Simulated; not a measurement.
# Run report: HfSi2, single-point calculation

System: HfSi2 (6 atoms in the cell).
Method: DFT, PBEsol, all-electron LAPW, scalar-relativistic, no spin polarisation.

It belongs to a series of runs on one base structure; here: reactant 2, LAPW. Figures and captions count atoms from 1; the log counts them from 0 in places.

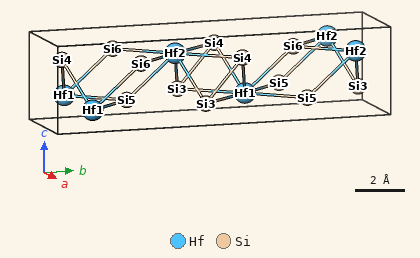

The input geometry (ball-and-stick view of the cell 2 times as large as that of the calculation, set on its symmetry axes, seen slightly off an axis; atoms are numbered from 1 in the order of the input).

Summary

| quantity | value |
| --- | --- |
| outcome | converged |
| space group (tolerance 0.01 Å) | Cmcm (63) |
| electrons in bands (core shells apart) | 120 |
| free energy | −851769.7014 eV |
| Fermi energy | 17.132 eV |
| pressure | 0.01 GPa |
| largest force (length of the vector) | 0.003 eV/Å |
| hardware | 2 threads of Arm Neoverse V2, 24 GiB of memory available, shared host |
| wall time | 1.8 min (CPU time 3.6 min) |
| peak memory | 1.6 GiB |

Remarks

Spin–orbit coupling is left out, which matters for Hf.

Input file
```yaml
crystal:
  lattice:
    - [1.8243678831, -7.1690684256, 0.0]
    - [1.8243678831, 7.1690684256, 0.0]
    - [0.0, 0.0, 3.6394800803]
  atoms:
    - { symbol: Hf, position: [0.8952738172, 0.1047261828, 0.25] }
    - { symbol: Hf, position: [0.1047261828, 0.8952738172, 0.75] }
    - { symbol: Si, position: [0.5551468912, 0.4448531088, 0.25] }
    - { symbol: Si, position: [0.4448531088, 0.5551468912, 0.75] }
    - { symbol: Si, position: [0.2501923678, 0.7498076322, 0.25] }
    - { symbol: Si, position: [0.7498076322, 0.2501923678, 0.75] }
kpoints:
  mp_grid: { grid: [9, 9, 9] }
scf:
  occupations: { method: fermi_dirac, width: 0.05 }
hamiltonian:
  xc: pbesol
  pseudopotentials: { kind: all_electron, lapw: { basis_error: 0.0005 } }
output:
  forces: true
  stress: true
  eigenvalues: true
```

Launched with:
```bash
dft run input.yaml --threads 2 --pin off --max-ram 5120MiB --backend cpu --events-out ev --progress --plain --runs-dir out
```

Log
```
LAPW: plane waves up to 8.141 Å⁻¹, error target 5.0e-4 eV per atom; small_component_spin mean_spin; Si in spheres of 1.161 Å, 12 of its electrons in bands, Dirac shells []; Hf in spheres of 1.512 Å, 36 of its electrons in bands, Dirac shells [] (how accurate: hamiltonian.pseudopotentials.lapw.basis_error, Limitations)
Engine: dft, aarch64-unknown-linux-gnu
Pseudopotentials: kind: all_electron
Pseudopotential: Hf, LAPW, valence charge 36, lapw/all_electron/scalar/gaussian/Hf, Koelling and Harmon's equation, gaussian nucleus
Pseudopotential: Si, LAPW, valence charge 12, lapw/all_electron/scalar/gaussian/Si, Koelling and Harmon's equation, gaussian nucleus
Functional definition: PBEsol
  exchange = pbesol_x
  correlation = pbesol_c
Crystal: 6 atoms, lattice volume = 95.202 Å³
Basis set: ecut = 252.5311118468405 eV, 879 PW (Γ), FFT grids on a1+a2, a2, a3, exchange–correlation at level 2
Bands: 72, of which v1, the nominal top of the filled ones, is band 60 counted from 1 (59 counted from 0)
Symmetry: 8 space group operations
Space group: Cmcm (ITA 63), of the structure as read, at distance tolerance 4.6e-5 Å
k-points: 125 of 729
Non-local potential: Hf, projectors of the file, none
Non-local potential: Si, projectors of the file, none
Initial density: superposition of atomic densities (chi_scale 0.1, normalization cell, long waves kept (reshape's long-wave potential 0.17 eV rms))
Initial wavefunctions: plane waves of lowest kinetic energy (no species holds an atomic orbital)
Functional: x = pbesol(κ = 0.804, μ = 0.12345679012345678), c = pbesol(β = 0.046)
iter 1 solved again at ethr=4.23e-4 eV; its pass at ethr=1.00e-1 eV (dr2=5.08e-1 eV) is discarded
SCF iter   1: F=—  HF=-851770.057221 eV  |F-HF|=—  |Δ(HF+E_count)|=         —  Δρ=2.36e-2  dr2=5.10e-1  ethr=4.23e-4  ⟨swp⟩=2.5  Hψ=58256  notcnv=0
preconditioner: auto → Kerker (q_TF=auto, 2.836 Å⁻¹)  [metal: Δε(μ)=0.004 eV  Ē_g=15.720 eV  σ=0.050 eV  W_gap=0.02  n_scr=44 (ndim 8)  ℏωp=30.4 eV  f_vac=0.000  D(μ)=1.05/eV (n_scr^D=2)]
SCF iter   2: F=—  HF=-851769.812066 eV  |F-HF|=—  |Δ(HF+E_count)|=   2.45e-1  Δρ=1.47e-2  dr2=2.53e-1  ethr=4.23e-4  ⟨swp⟩=2.1  Hψ=27220  notcnv=0
SCF iter   3: F=—  HF=-851769.748735 eV  |F-HF|=—  |Δ(HF+E_count)|=   6.33e-2  Δρ=1.06e-2  dr2=1.34e-1  ethr=2.11e-4  ⟨swp⟩=2.0  Hψ=26092  notcnv=0
SCF iter   4: F=—  HF=-851769.709009 eV  |F-HF|=—  |Δ(HF+E_count)|=   3.97e-2  Δρ=4.34e-3  dr2=3.13e-2  ethr=1.12e-4  ⟨swp⟩=2.0  Hψ=25873  notcnv=0
SCF iter   5: F=—  HF=-851769.702245 eV  |F-HF|=—  |Δ(HF+E_count)|=         —  Δρ=1.42e-3  dr2=3.43e-3  ethr=2.61e-5  ⟨swp⟩=2.0  Hψ=25919  notcnv=0
the basis was enlarged: its passes take 1.3 MiB over the memory plan, 2 of 2 planned eigensolver slots
iter 6 solved again at ethr=1.74e-7 eV; its pass at ethr=2.86e-6 eV (dr2=2.08e-4 eV) is discarded
SCF iter   6: F=—  HF=-851769.701412 eV  |F-HF|=—  |Δ(HF+E_count)|=   8.33e-4  Δρ=4.53e-4  dr2=2.09e-4  ethr=1.74e-7  ⟨swp⟩=2.0  Hψ=44223  notcnv=0
SCF iter   7: F=—  HF=-851769.701414 eV  |F-HF|=—  |Δ(HF+E_count)|=   1.95e-6  Δρ=1.56e-4  dr2=2.77e-5  ethr=1.74e-7  ⟨swp⟩=2.0  Hψ=25739  notcnv=0
SCF iter   8: F=—  HF=-851769.701412 eV  |F-HF|=—  |Δ(HF+E_count)|=   1.26e-6  Δρ=4.87e-5  dr2=4.75e-6  ethr=2.31e-8  ⟨swp⟩=2.0  Hψ=25739  notcnv=0
SCF iter   9: F=—  HF=-851769.701411 eV  |F-HF|=—  |Δ(HF+E_count)|=   1.56e-6  Δρ=1.78e-5  dr2=6.59e-7  ethr=3.95e-9  ⟨swp⟩=2.0  Hψ=25739  notcnv=0
SCF iter  10: F=—  HF=-851769.701411 eV  |F-HF|=—  |Δ(HF+E_count)|=   1.14e-7  Δρ=6.82e-6  dr2=5.64e-8  ethr=5.49e-10  ⟨swp⟩=2.0  Hψ=25739  notcnv=0
SCF iter  11: F=-851769.701411 eV  HF=-851769.701411 eV  |F-HF|=5.82e-8  |Δ(HF+E_count)|=   1.04e-8  Δρ=4.10e-6  dr2=5.17e-8  ethr=4.70e-11  ⟨swp⟩=2.0  Hψ=25739  notcnv=0
SCF 1 converged in 11 iterations: F = -851769.701411 eV  dr2 = 5.17e-8
```

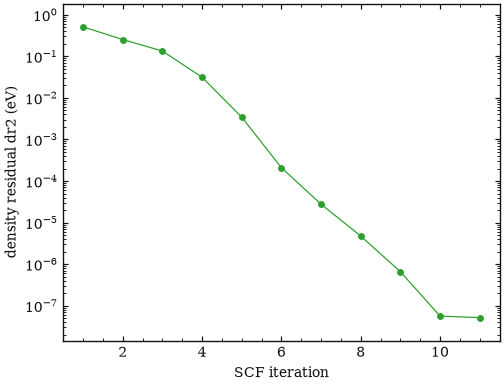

Convergence of the self-consistent field: density residual dr2 against the SCF iteration. The residual falls at every step.

```
SCF converged after 11 iterations
Free energy (F): -851769.701411 eV
Harris-Foulkes:  -851769.701411 eV  (|F-HF|=5.82e-8)
Internal energy: -851769.692048 eV  (E = F + TS)
E sigma→0 (E₀):  -851769.696729 eV
Entropy (-TS):   -0.009363 eV (-1.560 meV/atom)
Fermi energy:    17.132386 eV
--- Per-component energies (eV) ---
  E_band       = -6276.089838
  E_kinetic    = 944198.823588
  E_xc         = -18802.879134
  E_electrostatic = -1777165.636502  (all electrons and nuclei)
  E_smearing   = -0.009363  (= −TS)
  E_closure    = 0.000000  (closes the sum)
  E_atoms      = -851726.919248  (free atoms, spherical and without spin; not in F)
  Σ components = -851769.701411   (vs F -851769.701411, Δ=0.00e0)
  Basis errors (estimates in eV, not in F): energy 1.6e-4 per atom: plane waves 1.5e-4 (7.9e-5 summed), levels above the bands 1.2e-52, relativity 7.2e-9, radial functions 1.7e-5, core shells 5.2e-7; eigenvalues (radial functions only) 5.3e-7; not estimated: angular momenta, meshes, grids; target (lapw.basis_error) 5.0e-4; muffin-tin radii Si 1.161 Å, Hf 1.512 Å
--- Forces (eV/Å), atoms counted from 1 ---
  atom   1  Hf     0.00000000     0.00179876     0.00000000
  atom   2  Hf     0.00000000    -0.00179876    -0.00000000
  atom   3  Si     0.00000000     0.00282015     0.00000000
  atom   4  Si     0.00000000    -0.00282015    -0.00000000
  atom   5  Si     0.00000000    -0.00109083    -0.00000000
  atom   6  Si     0.00000000     0.00109083     0.00000000
  max |Σ_I F_I| component: 0.00e0 eV/Å
--- Stress (GPa, compression-positive) ---
        0.004700       0.000000       0.000000
        0.000000       0.036488       0.000000
        0.000000       0.000000      -0.013948
  P = ⅓ Tr σ = 0.0091 GPa (0.091 kbar)
--- Band table (eV; the first three rows and the last of 125) ---
  k-point 0: bands = ["-184.0663", "-184.0663", "-184.0589", "-184.0589", "-184.0571", "-184.0571", "-184.0528", "-184.0528", "-184.0493", "-184.0493", "-116.9113", "-116.9093", "-116.8411", "-116.8383", "-73.2116", "-73.2107", "-73.2027", "-73.2018", "-73.1592", "-73.1578", "-73.1539", "-73.1452", "-73.1118", "-73.0994", "-73.0872", "-73.0854", "-44.7437", "-44.7382", "-13.5906", "-13.4915", "-13.4720", "-13.4561", "-13.4477", "-13.4193", "4.2050", "5.2306", "5.2405", "5.2422", "5.2450", "5.2477", "5.2483", "5.2496", "5.2531", "5.2560", "5.2575", "5.2604", "5.2605", "5.2676", "5.2734", "6.3602", "8.4105", "13.2172", "13.8802", "13.9802", "14.1274", "14.4631", "14.5549", "14.5555", "14.5942", "17.1598", "18.2782", "18.3830", "18.8205", "18.9701", "19.1617", "19.6315", "19.6371", "19.7569", "21.5728", "21.6570", "21.8911", "22.8704"]
  k-point 1: bands = ["-184.0663", "-184.0663", "-184.0589", "-184.0589", "-184.0571", "-184.0571", "-184.0528", "-184.0528", "-184.0493", "-184.0493", "-116.9112", "-116.9094", "-116.8410", "-116.8384", "-73.2113", "-73.2104", "-73.2029", "-73.2021", "-73.1592", "-73.1578", "-73.1538", "-73.1456", "-73.1113", "-73.0997", "-73.0872", "-73.0854", "-44.7432", "-44.7380", "-13.5861", "-13.4894", "-13.4789", "-13.4711", "-13.4424", "-13.4352", "4.3599", "5.2322", "5.2395", "5.2431", "5.2456", "5.2479", "5.2480", "5.2492", "5.2545", "5.2560", "5.2561", "5.2608", "5.2622", "5.2671", "5.2716", "6.4686", "8.5839", "12.2874", "12.9426", "14.0711", "14.2075", "14.4991", "14.5897", "14.7381", "15.2798", "17.6268", "17.6861", "18.0906", "18.2833", "18.9274", "19.1326", "19.8730", "20.3221", "20.4265", "21.4084", "21.7786", "22.1217", "22.7569"]
  k-point 2: bands = ["-184.0663", "-184.0663", "-184.0589", "-184.0589", "-184.0571", "-184.0571", "-184.0528", "-184.0528", "-184.0493", "-184.0493", "-116.9110", "-116.9095", "-116.8408", "-116.8386", "-73.2105", "-73.2096", "-73.2037", "-73.2029", "-73.1591", "-73.1579", "-73.1532", "-73.1466", "-73.1099", "-73.1006", "-73.0870", "-73.0856", "-44.7417", "-44.7375", "-13.5763", "-13.5212", "-13.4839", "-13.4723", "-13.4689", "-13.4454", "4.8095", "5.2366", "5.2392", "5.2434", "5.2449", "5.2482", "5.2486", "5.2499", "5.2540", "5.2581", "5.2584", "5.2616", "5.2651", "5.2660", "5.2717", "6.7932", "9.0661", "10.8018", "11.5496", "14.0666", "14.4075", "14.5562", "14.6055", "14.9310", "16.1076", "16.7687", "17.3317", "17.8282", "18.4617", "18.6086", "19.8839", "19.9613", "20.3816", "21.1367", "21.2200", "21.9534", "22.8166", "22.8512"]
  k-point 124: bands = ["-184.0663", "-184.0663", "-184.0589", "-184.0589", "-184.0571", "-184.0571", "-184.0528", "-184.0528", "-184.0493", "-184.0493", "-116.9104", "-116.9101", "-116.8399", "-116.8394", "-73.2079", "-73.2070", "-73.2063", "-73.2055", "-73.1586", "-73.1584", "-73.1511", "-73.1497", "-73.1059", "-73.1038", "-73.0865", "-73.0861", "-44.7382", "-44.7373", "-13.5969", "-13.5964", "-13.4855", "-13.4709", "-13.4706", "-13.4672", "5.2253", "5.2296", "5.2403", "5.2414", "5.2489", "5.2498", "5.2500", "5.2523", "5.2614", "5.2621", "5.2627", "5.2656", "5.2661", "5.2664", "6.9956", "7.2500", "8.1929", "8.4159", "12.3999", "13.1698", "13.7124", "14.1943", "14.6416", "14.8688", "15.7224", "16.6167", "16.7889", "17.7040", "19.4684", "19.5823", "19.9004", "20.0835", "20.4489", "20.7086", "21.6609", "21.7645", "23.0035", "23.2821"]
```
